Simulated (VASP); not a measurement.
# Ta2Ge: structure and properties in VASP, part 4 of 4

Aim: relax Ta2Ge, then compute properties on the relaxed cell. The cell is generated by rule, not measured, and may not be a known phase.

VASP 6.6.1, plane waves and PAW; the level of theory is named at each step.

Still holding for the runs below: The k-mesh is coarse for a metal.

So far. Step 11 (Volume scan with PBEsol, volume scale 1): The run ends at a pressure of 0.10 GPa, with forces up to 0.0031 eV/Å.

### 12. Volume scan with PBEsol, volume scale 1.02

Level of this step: PBEsol; plane waves and PAW (Ta_pv, Ge_d); invented cell (VASP).

Contents of INCAR:

```
SYSTEM = Ta2Ge
PREC = Accurate
ENCUT = 410
EDIFF = 1E-06
NELM = 100
ISMEAR = -1
SIGMA = 0.05
LREAL = .FALSE.
ALGO = Normal
GGA = PS
NBANDS = 24
LORBIT = 11
LWAVE = .FALSE.
LCHARG = .FALSE.
ISIF = 2
```

Contents of POSCAR:

```
Ta2Ge
1.0
    2.7416653096      0.0000000000      0.0000000000
    0.0000000000      2.7416653096      0.0000000000
    0.0000000000      0.0000000000      7.9316744747
Ta Ge
2 1
Direct
    0.5000000000      0.5000000000      0.1720717401
    0.5000000000      0.5000000000      0.8279282599
    0.5000000000      0.5000000000      0.5000000000
```

Contents of KPOINTS:

```
Automatic mesh
0
Gamma
10 10 4
0 0 0
```

The projector-augmented-wave data sets are Ta_pv and Ge_d (PBE family, release 64).

Launch:

```console
$ mpirun -np 1 vasp_std
```

What it wrote:

```text
[... set-up lines as in an earlier step ...]
 entering main loop
       N       E                     dE             d eps       ncg     rms          rms(c)
DAV:   1     0.275847386951E+03    0.27585E+03   -0.17627E+04  3504   0.260E+03
DAV:   2    -0.353932850456E+01   -0.27939E+03   -0.27206E+03  3304   0.582E+02
DAV:   3    -0.277039161753E+02   -0.24165E+02   -0.23745E+02  3576   0.120E+02
DAV:   4    -0.284719982453E+02   -0.76808E+00   -0.76207E+00  3640   0.218E+01
[...]
DAV:  11    -0.276312607343E+02   -0.25470E-06   -0.45620E-05  3896   0.617E-02    0.184E-02
DAV:  12    -0.276312596823E+02    0.10520E-05   -0.36625E-06  3280   0.199E-02    0.253E-03
DAV:  13    -0.276312595921E+02    0.90157E-07   -0.49123E-07  2208   0.964E-03
   1 F= -.27631260E+02 E0= -.27623692E+02  d E =-.151355E-01
```

The job ended after 36 s (1 MPI rank of Intel Xeon 6975P-C (Granite Rapids), shared host; peak memory 0.19 GiB).

From OUTCAR (step 12):

```text
  Total       -0.9335487     -0.9335487     -1.0661184      0.0000000     -0.0000000      0.0000000
  in kB      -25.0872938    -25.0872938    -28.6498440      0.0000000     -0.0000000      0.0000000
  external PRESSURE =     -26.2748105 kB  Pullay stress =       0.0000000 kB

 POSITION                                       TOTAL-FORCE (eV/Angst)
 -----------------------------------------------------------------------------------
      1.37083      1.37083      1.36482         0.000000      0.000000     -0.006589
      1.37083      1.37083      6.56686        -0.000000      0.000000      0.006589
      1.37083      1.37083      3.96584         0.000000      0.000000      0.000000
 -----------------------------------------------------------------------------------
    total drift:                                0.000000      0.000000      0.000000

  FREE ENERGIE OF THE ION-ELECTRON SYSTEM (eV)
  ---------------------------------------------------
  free  energy   TOTEN  =       -27.6312595921 eV

  energy  without entropy=      -27.6161240651  energy(sigma->0) =      -27.62369183

[... 1 part as in an earlier step ...]

[... 2 further parts left out ...]
[key lines of the parts left out:]
E-fermi :   5.0760
```

The pressure falls from 0.10 to -2.63 GPa, so it vanishes between these two volumes.

### 13. Volume scan with PBEsol, volume scale 1.04

INCAR is that of step 12.

Contents of POSCAR:

```
Ta2Ge
1.0
    2.7594688299      0.0000000000      0.0000000000
    0.0000000000      2.7594688299      0.0000000000
    0.0000000000      0.0000000000      7.9831802976
Ta Ge
2 1
Direct
    0.5000000000      0.5000000000      0.1720717401
    0.5000000000      0.5000000000      0.8279282599
    0.5000000000      0.5000000000      0.5000000000
```

KPOINTS is that of step 12.

Launch:

```console
$ mpirun -np 1 vasp_std
```

What it wrote:

```text
[... set-up lines as in an earlier step ...]
 entering main loop
       N       E                     dE             d eps       ncg     rms          rms(c)
DAV:   1     0.280037807679E+03    0.28004E+03   -0.17456E+04  3464   0.258E+03
DAV:   2    -0.294740809321E+01   -0.28299E+03   -0.27629E+03  3328   0.585E+02
DAV:   3    -0.277275806635E+02   -0.24780E+02   -0.24354E+02  3664   0.121E+02
DAV:   4    -0.284685062429E+02   -0.74093E+00   -0.73618E+00  3560   0.217E+01
[...]
DAV:  11    -0.276047340108E+02   -0.47929E-06   -0.52053E-05  3912   0.614E-02    0.190E-02
DAV:  12    -0.276047329236E+02    0.10872E-05   -0.44866E-06  3680   0.219E-02    0.258E-03
DAV:  13    -0.276047328110E+02    0.11266E-06   -0.43054E-07  2176   0.845E-03
   1 F= -.27604733E+02 E0= -.27597123E+02  d E =-.152188E-01
```

It took 43 s on 1 MPI rank; peak memory 0.19 GiB.

Parts of OUTCAR (step 13):

```text
  Total       -1.8058380     -1.8058380     -2.0785549      0.0000000      0.0000000     -0.0000000
  in kB      -47.5951226    -47.5951226    -54.7829184      0.0000000      0.0000000     -0.0000000
  external PRESSURE =     -49.9910545 kB  Pullay stress =       0.0000000 kB

 POSITION                                       TOTAL-FORCE (eV/Angst)
 -----------------------------------------------------------------------------------
      1.37973      1.37973      1.37368         0.000000      0.000000     -0.011110
      1.37973      1.37973      6.60950         0.000000     -0.000000      0.011110
      1.37973      1.37973      3.99159         0.000000      0.000000      0.000000
 -----------------------------------------------------------------------------------
    total drift:                                0.000000      0.000000      0.000000

  FREE ENERGIE OF THE ION-ELECTRON SYSTEM (eV)
  ---------------------------------------------------
  free  energy   TOTEN  =       -27.6047328110 eV

  energy  without entropy=      -27.5895139971  energy(sigma->0) =      -27.59712340

[... 1 part as in an earlier step ...]

[... 2 further parts left out ...]
[key lines of the parts left out:]
E-fermi :   4.9107
```

The pressure falls from -2.63 to -5.00 GPa.

The run ends at a pressure of -5.00 GPa, with forces up to 0.011 eV/Å.

### 14. Volume scan with PBEsol, volume scale 1.06

A prediction first. A parabola through the 6 pressures of evenly scaled cells so far, P = 0.07 -140.1 t +271 t² GPa with t = ln(V/V₁) and V₁ the volume at scale 1, gives -7.17 GPa at t = +0.0583.

INCAR is that of step 13.

Contents of POSCAR:

```
Ta2Ge
1.0
    2.7770455384      0.0000000000      0.0000000000
    0.0000000000      2.7770455384      0.0000000000
    0.0000000000      0.0000000000      8.0340299507
Ta Ge
2 1
Direct
    0.5000000000      0.5000000000      0.1720717401
    0.5000000000      0.5000000000      0.8279282599
    0.5000000000      0.5000000000      0.5000000000
```

KPOINTS is that of step 13.

Launch:

```console
$ mpirun -np 1 vasp_std
```

What it wrote:

```text
[... set-up lines as in an earlier step ...]
 entering main loop
       N       E                     dE             d eps       ncg     rms          rms(c)
DAV:   1     0.274659023082E+03    0.27466E+03   -0.17594E+04  3488   0.255E+03
DAV:   2    -0.288202294835E+01   -0.27754E+03   -0.27023E+03  3240   0.569E+02
DAV:   3    -0.276940183785E+02   -0.24812E+02   -0.24366E+02  3608   0.122E+02
DAV:   4    -0.284480299328E+02   -0.75401E+00   -0.74907E+00  3536   0.217E+01
[...]
DAV:  11    -0.275616644641E+02   -0.12516E-05   -0.56622E-05  3928   0.612E-02    0.194E-02
DAV:  12    -0.275616632399E+02    0.12242E-05   -0.50599E-06  3760   0.230E-02    0.313E-03
DAV:  13    -0.275616631701E+02    0.69736E-07   -0.44847E-07  2248   0.806E-03
   1 F= -.27561663E+02 E0= -.27553954E+02  d E =-.154189E-01
```

Wall time 44 s (1 MPI rank); peak memory 0.19 GiB.

Parts of OUTCAR (step 14):

```text
  Total       -2.6259197     -2.6259197     -3.0338222      0.0000000     -0.0000000      0.0000000
  in kB      -67.9035656    -67.9035656    -78.4515004      0.0000000     -0.0000000      0.0000000
  external PRESSURE =     -71.4195438 kB  Pullay stress =       0.0000000 kB

 POSITION                                       TOTAL-FORCE (eV/Angst)
 -----------------------------------------------------------------------------------
      1.38852      1.38852      1.38243        -0.000000     -0.000000     -0.016594
      1.38852      1.38852      6.65160         0.000000      0.000000      0.016594
      1.38852      1.38852      4.01701         0.000000      0.000000      0.000000
 -----------------------------------------------------------------------------------
    total drift:                                0.000000      0.000000      0.000000

  FREE ENERGIE OF THE ION-ELECTRON SYSTEM (eV)
  ---------------------------------------------------
  free  energy   TOTEN  =       -27.5616631701 eV

  energy  without entropy=      -27.5462442371  energy(sigma->0) =      -27.55395370

[... 1 part as in an earlier step ...]

[... 2 further parts left out ...]
[key lines of the parts left out:]
E-fermi :   4.7515
```

The pressure falls from -5.00 to -7.14 GPa. The parabola predicted -7.17 GPa, -0.03 GPa off.

### 15. The series together

Times are for 1 MPI rank of Intel Xeon 6975P-C (Granite Rapids), shared host. The runs compared:

```csv
no.,volume scale,energy above the lowest point (meV/atom),pressure (GPa),time,memory (GiB)
1,0.94,35.16,9.775,40 s,0.18
2,0.96,15.47,6.228,41 s,0.18
3,0.98,3.99,3.007,42 s,0.18
4,1,0,0.09587,41 s,0.18
5,1.02,2.75,-2.627,36 s,0.19
6,1.04,11.61,-4.999,43 s,0.19
7,1.06,26,-7.142,44 s,0.19
```

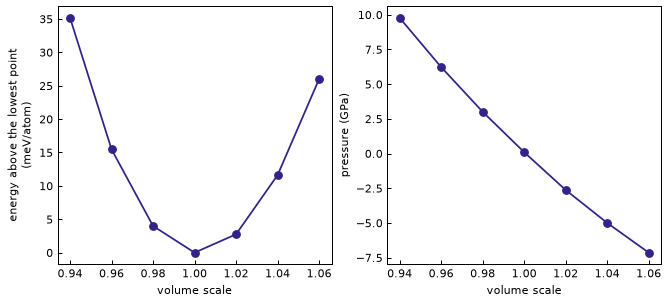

The series as plots.

### 16. Fit for PBEsol

This step: Birch-Murnaghan fit, PBEsol; plane waves and PAW; invented cell (VASP 6.6.1).

No new run; the numbers come from the runs before.

This step gave:

```
pressure derivative of the bulk modulus : 3.989
r.m.s. error of the fit                 : 4.90e-6 eV/atom
minimum inside the sampled range        : yes
bulk modulus                            : 137.8 GPa
equilibrium volume of the fit           : 19.51 Å³/atom
```

Energy above the fitted minimum against volume:

```csv
volume (Å³/atom),energy above the fitted minimum (eV/atom)
18.315,0.0352
18.704,0.0155
19.094,0.00401
19.484,1.9e-5
19.873,0.00277
20.263,0.0116
20.653,0.0260
```

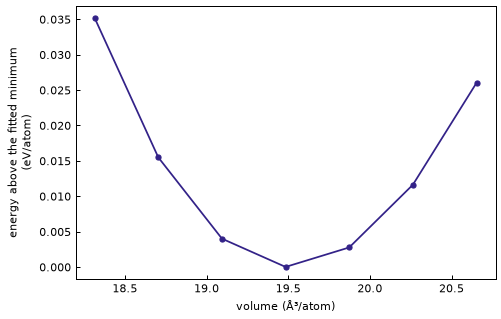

Energy above the fitted minimum, plotted against volume.

The fitted volume lies +0.15 % from the relaxed one. At a finite cutoff and mesh the minimum of the energy and the zero of the stress don't quite coincide, and the relaxation stops at a threshold.

### 17. Summary of results

```
relaxed volume                            : 19.48 Å³/atom
relaxed conventional cell a, b, c         : 2.724, 2.724, 7.879 Å
space group after relaxing, within 0.02 Å : P4/mmm (No. 123)
band gap                                  : none, a metal
DOS at the Fermi level                    : 1.13 states/eV/cell
band gap (PBEsol + SOC)                   : none, a metal
bulk modulus from the fit                 : 138 GPa
volume from the fit                       : 19.5 Å³/atom
```

**Reading.** With PBEsol, Ta2Ge relaxes to 19.48 Å³/atom in space group P4/mmm (held by the symmetry of the run), comes out as a metal and has a bulk modulus of 138 GPa at fixed shape and positions, an upper bound. Band structure (PBEsol): Of the bands kept, 2 cross the Fermi level on this path. Bands along the symmetry lines (PBEsol + SOC): Of the bands kept, 4 cross the Fermi level on this path (spinor bands, one electron each). LASPH was switched on together with spin-orbit coupling, so shifts put down to the coupling hold both changes. The k-sampling is coarse for a metal, so the Fermi level, pressures and the shape of the cell carry errors. No search among competing phases was made. All values are for a static lattice at zero temperature.

[Lines on the potential files, build, host, timing and source positions are cut from VASP's logs without a mark.]

[Logs are printed without paths, hosts, clocks, repeated set-up lines and the standing remarks that a program may print on its own settings, such as how far it seeks lower states.]

[Hosts, paths, dates, database ids (printed as entryN), source tags and the programs' standing remarks are cut or masked in the printed files.]

[A measured line is paired with the nearest computed mode of its activity, which favours agreement.]

[In band tables of VASP the shares of atoms and orbitals are scaled to a sum of 1 inside the atoms' spheres.]
